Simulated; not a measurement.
# The potential across 1T-SnS₂ under Ga₂Se₂

1T-SnS₂ under Ga₂Se₂ between vacuum on both sides (PBE-D3(BJ), 12 × 12 k-points in the plane). The curve is the electrostatic potential energy of an electron, averaged over planes parallel to the surface; zero is the valence edge.

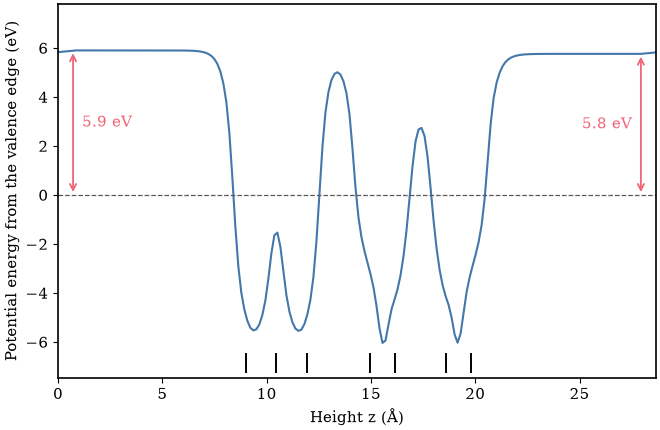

Away from the layers the potential is flat, and its height above the valence edge is the ionisation energy: 5.8 eV on the upper face and 5.9 eV on the lower one. The difference of 0.1 eV is the step that the slab's dipole makes between its two sides. The ticks at the foot mark the seven atomic layers, 10.8 Å from the first to the last. Near the atoms the curve depends on how their cores are smoothed; only its flat parts count here. PBE puts the valence edge too high as a rule, so measured ionisation energies tend to be larger. Both sheets share one cell in the plane, so at least one of them is strained.

Unless a measurement is named, the values are calculated.

Run time: 69 s on 2 threads of Intel Xeon at 2.50GHz (Skylake/Cascade Lake), shared host (SCF, bands and DOS, PBE-D3(BJ), Ga2SnSe2S2, 7 atoms, k-mesh 12×12×1, cutoff 420 eV).
